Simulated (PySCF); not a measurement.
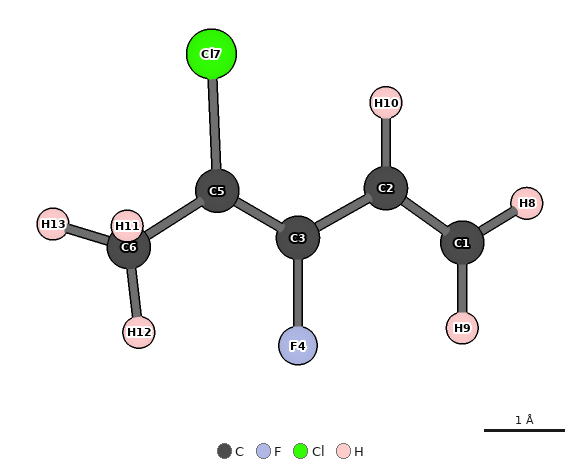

Starting structure of C5H6ClF. The picture is a ball-and-stick view, seen from a free direction.

The start comes from GFN2-xTB.

Computed with PBE0-D3(BJ)/def2-SVP geometry optimisation, gas phase (PySCF).

```xyz
13

C    -2.2054    1.4628    0.3148
C    -1.3400    0.5377    0.7185
C    -0.1502    0.1860   -0.0219
F     0.0328    0.8725   -1.1806
C     0.7831   -0.7243    0.2922
C     1.9904   -1.0368   -0.5224
Cl    0.6247   -1.6389    1.7487
H    -3.0824    1.7016    0.8889
H    -2.0585    2.0066   -0.6031
H    -1.4868   -0.0077    1.6384
H     2.8938   -0.8527    0.0583
H     2.0073   -0.4190   -1.4162
H     1.9869   -2.0872   -0.8120
```

Q: What does the optimiser find from here?

A: After 8 geometry steps the energy has fallen by 0.032 eV. The largest force component goes from 0.71 to 0.019 eV/Å. The largest moves after the best rigid fit, 0.036 Å, are those of H9 and H13. By element the largest moves are H 0.036 Å, F 0.021 Å, Cl 0.018 Å, C 0.016 Å. Near-neighbour distances that change, for instance: C3–F4 1.359 → 1.341 Å, C1–H8 1.075 → 1.092 Å, C6–H11 1.090 → 1.102 Å, C1–C2 1.330 → 1.340 Å.

The structure at the end:

```xyz
13

C    -2.2063    1.4790    0.3130
C    -1.3467    0.5320    0.7117
C    -0.1537    0.1762   -0.0282
F     0.0222    0.8575   -1.1700
C     0.7856   -0.7364    0.2946
C     1.9909   -1.0351   -0.5220
Cl    0.6311   -1.6512    1.7597
H    -3.0922    1.7167    0.9049
H    -2.0442    2.0385   -0.6112
H    -1.5108   -0.0253    1.6361
H     2.9082   -0.8235    0.0507
H     1.9937   -0.4272   -1.4352
H     2.0175   -2.1007   -0.8002
```

The PBE0-D3(BJ)/def2-SVP geometry optimisation behind this (13 atoms in its input) took 2.7 min on one thread (processor not recorded).
